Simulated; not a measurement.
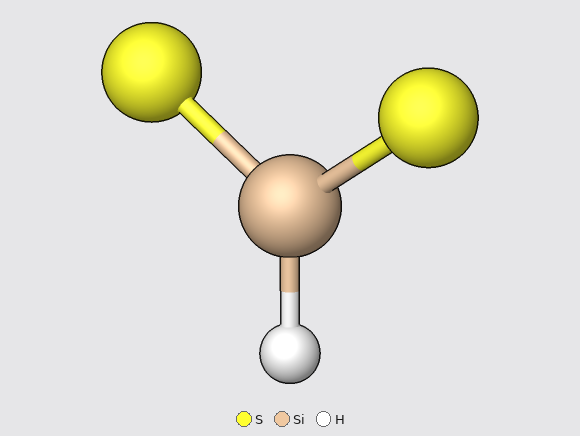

Charge 0, doublet. The geometry was computed by an optimisation with PBE0-D4/def2-TZVP. No frequency run is at hand to confirm it as a minimum. Level of theory: UKS PBE0-D4/def2-TZVPP.

Computed properties:

The species is HS2Si (`[S][SiH]=S`).
- HOMO energy (Kohn–Sham orbital): −7.57 eV
- ⟨S²⟩ of the determinant: 0.760

The PBE0-D4/def2-TZVPP run behind this (4 atoms in its input) needed 7 s (wall time) on 2 threads of Arm Neoverse V1. The host was shared, and the program was a development build.
